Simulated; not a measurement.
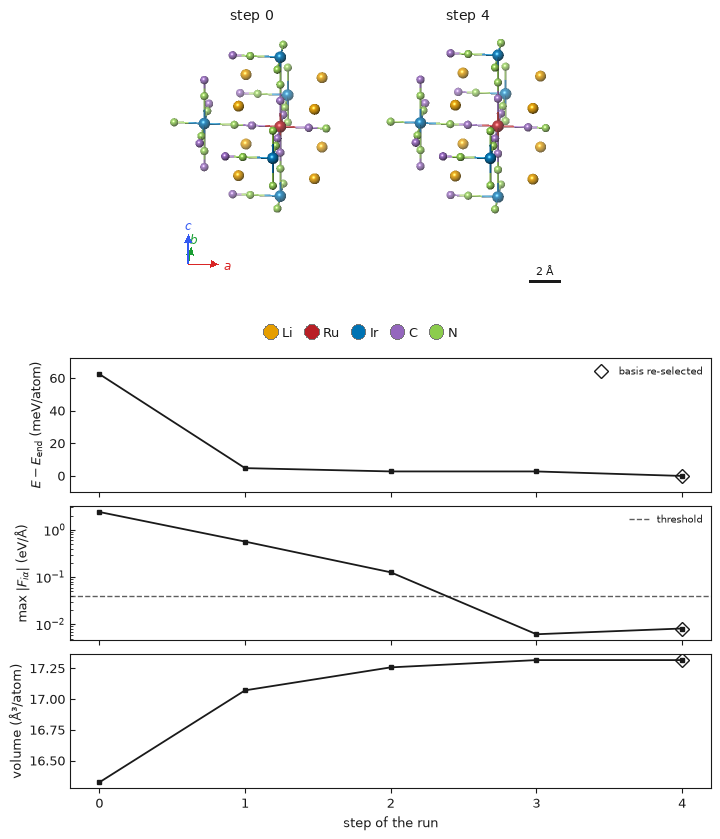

First and last geometry of a relaxation of crystalline Li₂IrRuC₆N₆ (a generated structure, set up in Fm-3m) (coarse preliminary run), with the history of the run. The picture is a ball-and-stick view of the atoms within 5.8 Å of the atom that moves most (axes of the conventional cell (4 times the calculation's cell)), seen from a free direction. Lengths and directions refer to the drawn axes.

Theory: DFT PBE, scalar-relativistic, plane waves, PAW.

The input:
```yaml
crystal:
  lattice:
    - [0.0, 5.0735, 5.0735]
    - [5.0735, 0.0, 5.0735]
    - [5.0735, 5.0735, 0.0]
  atoms:
    - { symbol: Li, position: [0.25, 0.25, 0.25] }
    - { symbol: Li, position: [0.75, 0.75, 0.75] }
    - { symbol: Ru, position: [0.0, 0.0, 0.0], spin: -1.0 }
    - { symbol: Ir, position: [0.5, 0.5, 0.5], spin: -1.0 }
    - { symbol: C, position: [0.81314674, 0.18685326, 0.18685326] }
    - { symbol: C, position: [0.18685326, 0.81314674, 0.18685326] }
    - { symbol: C, position: [0.18685326, 0.18685326, 0.81314674] }
    - { symbol: C, position: [0.18685326, 0.81314674, 0.81314674] }
    - { symbol: C, position: [0.81314674, 0.18685326, 0.81314674] }
    - { symbol: C, position: [0.81314674, 0.81314674, 0.18685326] }
    - { symbol: "N", position: [0.69784173, 0.30215827, 0.30215827] }
    - { symbol: "N", position: [0.30215827, 0.69784173, 0.30215827] }
    - { symbol: "N", position: [0.30215827, 0.30215827, 0.69784173] }
    - { symbol: "N", position: [0.30215827, 0.69784173, 0.69784173] }
    - { symbol: "N", position: [0.69784173, 0.30215827, 0.69784173] }
    - { symbol: "N", position: [0.69784173, 0.69784173, 0.30215827] }
basis:
  ecutwfc: 420
kpoints:
  mp_grid: { grid: [4, 4, 4] }
hamiltonian:
  xc: pbe
scf:
  occupations: { method: gaussian, width: 0.1 }
  lower_state_search: "off"
output:
  forces: true
  stress: true
  eigenvalues: true
  populations: true
magnetization:
  spin_polarized: true
relax:
  adjacent_minimum: "off"
  f_tol: 0.04
  max_steps: 70
  cell: { stress_tol: 0.4 }
```

Launched with:
```bash
dft run input.yaml --threads 1 --pin off --max-ram 2560MiB --backend cpu --events-out ev --progress --plain --runs-dir out
```

Question: What do the curves and the structures tell?

Answer: It converged. Over 3 accepted moves (4 points after the start) the energy falls by 62.5 meV per atom. Largest force component: 2.4 eV/Å at the start, 0.0081 eV/Å at the end. The pressure goes from 7.11 to 0.24 GPa. The SCF was repeated once at an unchanged geometry on a basis and grid sized afresh for the cell, which shifted the energy by 2.8 meV per atom at most. The largest moves relative to the cell, 0.080 Å, are those of C5, C6, C7, C8, C9 and C10. C8 goes along −a. By element the largest moves are C 0.080 Å, N 0.060 Å. Li and Ru and Ir stay in place. The volume changes by +6.1 %, with a = b = c 10.147 → 10.349 Å (+2.0 %). Near-neighbour distances that change, for instance: Ru3–C10 1.896 → 2.014 Å, Ir4–N11 2.008 → 1.987 Å. The space group stays Fm-3m (No. 225). The program noted that the starting moments weren't kept. The run may lie on a higher electronic state than the lowest, so the end point isn't shown to be the ground-state structure.

The PBE cell relaxation behind this (16 atoms in its input) took 59 s on one thread of AMD EPYC 9R45 (Zen 5), with a peak memory of 0.81 GiB. The host was shared, and the program was a development build.
